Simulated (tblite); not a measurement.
**C6H15PSi: geometry relaxation (part 2 of 2)**

C6H15PSi, SMILES [SiH3]P1CCCCCC1; GFN2-xTB geometry optimisation, gas phase (tblite 0.8.0). 

Geometry of the input (Å):
```
Si 3.2633  0.1107  0.3699
P  1.1005  0.0936  0.9395
C  0.4453  1.3368  -0.2179
C  -1.0178  1.7318  0.0383
C  -2.0404  0.6024  0.2737
C  -1.8393  -0.6737  -0.5510
C  -0.9333  -1.7014  0.1412
C  0.5715  -1.4273  0.0572
H  3.9447  -1.0292  1.0282
H  3.3230  -0.0286  -1.0999
H  3.8452  1.4045  0.7877
H  1.0295  2.2548  -0.1480
H  0.5320  0.9946  -1.2463
H  -1.0555  2.3899  0.9163
H  -1.3580  2.3442  -0.7989
H  -2.0908  0.3601  1.3471
H  -3.0260  1.0194  0.0240
H  -1.4780  -0.4548  -1.5597
H  -2.8200  -1.1396  -0.6625
H  -1.1119  -2.6736  -0.3284
H  -1.2418  -1.8177  1.1968
H  0.8569  -1.3883  -1.0017
H  1.0963  -2.2817  0.5043
```

Trajectory as extended XYZ, continued:
```
23
Properties=species:S:1:pos:R:3:forces:R:3 step=43 energy=-673.50637
Si    3.1749    0.1188    0.3914    0.0360   0.0010  -0.0090
P     1.0186    0.1010    0.9843   -0.0170   0.0070   0.0230
C     0.4171    1.3662   -0.2506    0.0130  -0.0080   0.0110
C    -1.0455    1.7636   -0.0526   -0.0300  -0.0260   0.0000
C    -1.9398    0.5970    0.3633   -0.0210  -0.0270   0.0150
C    -1.8361   -0.6463   -0.5305   -0.0200   0.0050   0.0140
C    -0.9709   -1.7484    0.0845   -0.0110   0.0140  -0.0160
C     0.5236   -1.4458    0.0633    0.0020   0.0210  -0.0010
H     3.8478   -1.0004    1.0500   -0.0240  -0.0010   0.0020
H     3.3907   -0.0039   -1.0567    0.0140   0.0030   0.0060
H     3.7551    1.3855    0.8377   -0.0200  -0.0060  -0.0020
H     1.0479    2.2529   -0.1472    0.0240   0.0080  -0.0120
H     0.5697    0.9636   -1.2562    0.0170  -0.0050   0.0000
H    -1.1142    2.5266    0.7267    0.0240   0.0000  -0.0190
H    -1.4176    2.2059   -0.9814   -0.0060  -0.0050   0.0030
H    -1.6723    0.3159    1.3869   -0.0140   0.0000  -0.0180
H    -2.9738    0.9517    0.3831    0.0310  -0.0030  -0.0030
H    -1.4421   -0.3763   -1.5131   -0.0280  -0.0030   0.0310
H    -2.8365   -1.0582   -0.6847    0.0050   0.0080  -0.0020
H    -1.1339   -2.6775   -0.4709   -0.0040  -0.0010   0.0080
H    -1.2935   -1.9184    1.1148    0.0000  -0.0030  -0.0120
H     0.8673   -1.3740   -0.9735    0.0140   0.0110  -0.0110
H     1.0589   -2.2726    0.5411    0.0150   0.0100  -0.0080
23
Properties=species:S:1:pos:R:3:forces:R:3 step=52 energy=-673.50862
Si    3.1764    0.1188    0.3998    0.0150   0.0020  -0.0020
P     1.0181    0.1072    0.9866   -0.0090  -0.0090   0.0090
C     0.4243    1.3671   -0.2543    0.0040  -0.0130   0.0040
C    -1.0414    1.7574   -0.0618   -0.0150  -0.0100  -0.0040
C    -1.9342    0.5954    0.3712   -0.0130  -0.0080   0.0080
C    -1.8525   -0.6488   -0.5219    0.0030   0.0080   0.0040
C    -0.9709   -1.7482    0.0736    0.0000   0.0050  -0.0080
C     0.5227   -1.4344    0.0579    0.0030  -0.0010   0.0020
H     3.8335   -1.0068    1.0630   -0.0060   0.0050   0.0020
H     3.4055   -0.0006   -1.0466    0.0070  -0.0020   0.0070
H     3.7497    1.3868    0.8498   -0.0020  -0.0060   0.0070
H     1.0541    2.2555   -0.1545   -0.0020   0.0030  -0.0040
H     0.5851    0.9568   -1.2555   -0.0050   0.0050  -0.0110
H    -1.1098    2.5325    0.7050    0.0040  -0.0010  -0.0040
H    -1.4183    2.1834   -0.9958   -0.0030   0.0060  -0.0090
H    -1.6568    0.3128    1.3911    0.0000   0.0090   0.0020
H    -2.9644    0.9575    0.4028    0.0000   0.0050   0.0020
H    -1.4864   -0.3768   -1.5139    0.0020  -0.0090   0.0050
H    -2.8560   -1.0627   -0.6507    0.0160   0.0060   0.0070
H    -1.1256   -2.6712   -0.4941   -0.0010  -0.0020  -0.0010
H    -1.2928   -1.9377    1.1007    0.0160   0.0070  -0.0010
H     0.8738   -1.3571   -0.9764   -0.0180   0.0110  -0.0070
H     1.0613   -2.2598    0.5340    0.0050  -0.0130  -0.0070
23
Properties=species:S:1:pos:R:3:forces:R:3 step=61 energy=-673.50952
Si    3.1778    0.1185    0.4079    0.0220  -0.0010  -0.0020
P     1.0173    0.1058    0.9835   -0.0110  -0.0160  -0.0040
C     0.4226    1.3631   -0.2598    0.0220  -0.0040   0.0050
C    -1.0425    1.7548   -0.0684   -0.0090  -0.0050  -0.0010
C    -1.9342    0.5974    0.3768   -0.0130  -0.0070   0.0130
C    -1.8567   -0.6494   -0.5129   -0.0050   0.0160   0.0020
C    -0.9674   -1.7480    0.0726   -0.0150   0.0100  -0.0090
C     0.5252   -1.4326    0.0483   -0.0130   0.0070  -0.0080
H     3.8252   -1.0097    1.0763   -0.0020   0.0050   0.0020
H     3.4223   -0.0015   -1.0361    0.0030   0.0030   0.0120
H     3.7480    1.3847    0.8673   -0.0020  -0.0090   0.0010
H     1.0504    2.2523   -0.1606    0.0180   0.0190   0.0020
H     0.5853    0.9550   -1.2614   -0.0070  -0.0110  -0.0100
H    -1.1065    2.5374    0.6907   -0.0130   0.0070   0.0050
H    -1.4209    2.1718   -1.0058   -0.0070   0.0110  -0.0090
H    -1.6532    0.3220    1.3974    0.0140  -0.0110   0.0040
H    -2.9634    0.9615    0.4135   -0.0090   0.0000  -0.0140
H    -1.5002   -0.3770   -1.5085   -0.0010  -0.0110   0.0040
H    -2.8601   -1.0662   -0.6323    0.0140   0.0070   0.0060
H    -1.1248   -2.6670   -0.5009   -0.0040  -0.0120   0.0190
H    -1.2800   -1.9416    1.1016    0.0020  -0.0040  -0.0020
H     0.8638   -1.3399   -0.9888    0.0060  -0.0100  -0.0050
H     1.0673   -2.2643    0.5100    0.0110   0.0170  -0.0120
23
Properties=species:S:1:pos:R:3:forces:R:3 step=69 energy=-673.51028
Si    3.1827    0.1162    0.4175    0.0050   0.0000  -0.0020
P     1.0171    0.1027    0.9761   -0.0020  -0.0100  -0.0050
C     0.4224    1.3633   -0.2639    0.0060  -0.0020   0.0000
C    -1.0438    1.7550   -0.0716    0.0000   0.0010   0.0000
C    -1.9360    0.5996    0.3802    0.0050  -0.0010  -0.0030
C    -1.8609   -0.6510   -0.5046   -0.0060   0.0050  -0.0030
C    -0.9652   -1.7484    0.0734   -0.0090   0.0050  -0.0010
C     0.5264   -1.4298    0.0315   -0.0080  -0.0040   0.0010
H     3.8228   -1.0126    1.0918   -0.0040   0.0030   0.0000
H     3.4408   -0.0011   -1.0237    0.0050   0.0010   0.0040
H     3.7503    1.3802    0.8853   -0.0020  -0.0030   0.0010
H     1.0529    2.2514   -0.1675   -0.0040   0.0080   0.0020
H     0.5805    0.9523   -1.2654    0.0020   0.0030  -0.0050
H    -1.1095    2.5420    0.6830    0.0010  -0.0010   0.0050
H    -1.4231    2.1679   -1.0110   -0.0030  -0.0010   0.0010
H    -1.6548    0.3278    1.4021   -0.0010  -0.0010  -0.0110
H    -2.9655    0.9654    0.4110    0.0130  -0.0090   0.0070
H    -1.5139   -0.3815   -1.5041   -0.0030  -0.0060  -0.0030
H    -2.8644   -1.0693   -0.6130   -0.0020  -0.0020  -0.0020
H    -1.1296   -2.6701   -0.4941    0.0020   0.0010   0.0030
H    -1.2660   -1.9413    1.1061    0.0060   0.0090   0.0050
H     0.8537   -1.3297   -1.0089   -0.0030   0.0020   0.0040
H     1.0785   -2.2618    0.4799    0.0030   0.0010   0.0020
23
Properties=species:S:1:pos:R:3:forces:R:3 step=78 energy=-673.51058
Si    3.1842    0.1154    0.4210    0.0040   0.0010  -0.0010
P     1.0169    0.1020    0.9701    0.0000  -0.0030  -0.0010
C     0.4234    1.3653   -0.2678   -0.0020  -0.0020   0.0020
C    -1.0436    1.7540   -0.0744   -0.0030   0.0030  -0.0030
C    -1.9329    0.5979    0.3804    0.0010   0.0010   0.0010
C    -1.8644   -0.6527   -0.5045   -0.0030   0.0030   0.0000
C    -0.9669   -1.7480    0.0743   -0.0030   0.0020  -0.0020
C     0.5243   -1.4289    0.0243   -0.0020  -0.0010  -0.0020
H     3.8185   -1.0137    1.1001   -0.0010  -0.0010  -0.0010
H     3.4552    0.0005   -1.0178    0.0020   0.0000   0.0000
H     3.7477    1.3783    0.8961    0.0000   0.0010   0.0010
H     1.0517    2.2548   -0.1677   -0.0010  -0.0040  -0.0020
H     0.5822    0.9573   -1.2705    0.0060   0.0060   0.0000
H    -1.1099    2.5416    0.6796    0.0000  -0.0010   0.0040
H    -1.4259    2.1646   -1.0132   -0.0010   0.0050  -0.0070
H    -1.6438    0.3247    1.3995   -0.0030  -0.0010   0.0020
H    -2.9619    0.9632    0.4205    0.0030  -0.0010   0.0010
H    -1.5216   -0.3868   -1.5064    0.0030   0.0020   0.0020
H    -2.8691   -1.0695   -0.6082    0.0010  -0.0050   0.0030
H    -1.1344   -2.6725   -0.4872    0.0020  -0.0040   0.0050
H    -1.2607   -1.9332    1.1104   -0.0040  -0.0040  -0.0020
H     0.8462   -1.3266   -1.0173    0.0010   0.0020  -0.0020
H     1.0800   -2.2607    0.4685   -0.0010   0.0000   0.0030
```

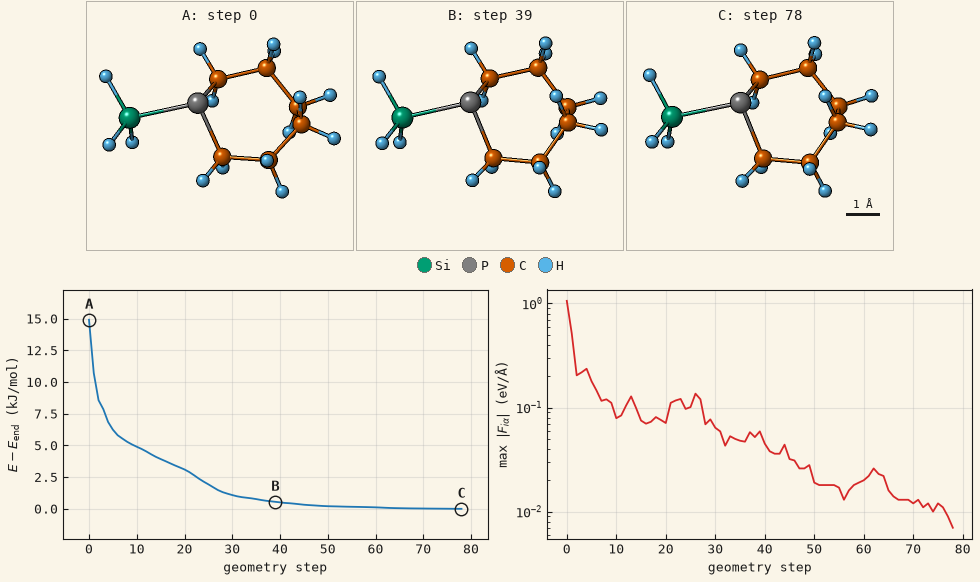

*Frames of the relaxation (ball-and-stick view, seen at a tilt) above the curves, on which the letters mark them (steps are counted from 0).*

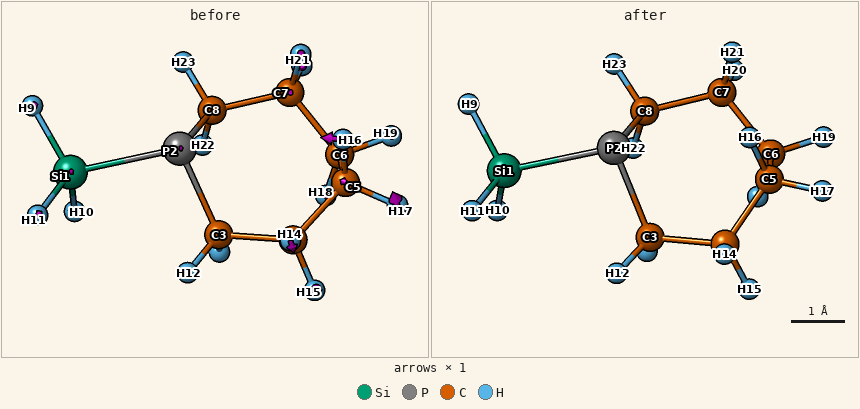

*Before (left) and after (right) the relaxation, at one scale (ball-and-stick view, seen at a tilt). The pink arrows give the displacements, at true length.*

The energy falls by 14.9 kJ/mol in 78 geometry steps. Largest force component: 1.1 eV/Å at the start, 0.007 eV/Å at the end. The largest move after the best rigid fit is that of H16, 0.45 Å. By element the largest moves are H 0.45 Å, C 0.15 Å, Si 0.09 Å, P 0.09 Å. Among the contacts that change: P2–C3 1.821 → 1.866 Å, P2–C8 1.836 → 1.866 Å, Si1–H11 1.479 → 1.462 Å, C7–H21 1.106 → 1.093 Å. Among the angles that change: P2–Si1–H10 107.0° → 114.8°, C3–C4–C5 117.9° → 113.8°, C4–C3–H12 106.4° → 109.4°. (Atoms are counted from 1 in the order of the input.)

Summary:

```tsv
quantity	value
outcome	converged
total energy	−673.5106 eV
hardware	1 CPU thread, shared host
wall time	1.2 s
peak memory	0.18 GiB
```

Hardware used: one thread of Arm Neoverse N1. The machine was shared with other jobs.
